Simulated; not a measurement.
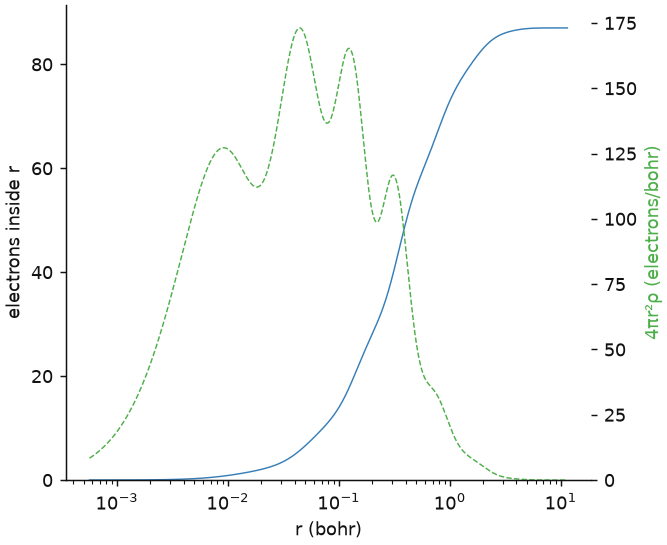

System: Ac²⁺ (Z = 89, 87 electrons), configuration [Rn] 7s1 (high spin). Theory: scalar-relativistic Kohn-Sham, LDA (Slater exchange, VWN5 correlation), spin-polarised, spherical densities, finite nucleus (computed with the in-house radial solver).

The plot shows the number of electrons inside radius r (solid) and the radial density 4πr²ρ (dashed).

> Describe it and give its main numbers.

The count levels off at 87 electrons. Half of them lie within 0.342 bohr, 90 % within 1.37 bohr and 99 % within 3.25 bohr. The radial density has minima at 0.0182, 0.0787 and 0.219 bohr, where the count stands at 1.8, 10.9 and 30.0; these part the shells that the density resolves.

Cost: the run behind this took 15 s of wall time on one thread (processor not recorded).
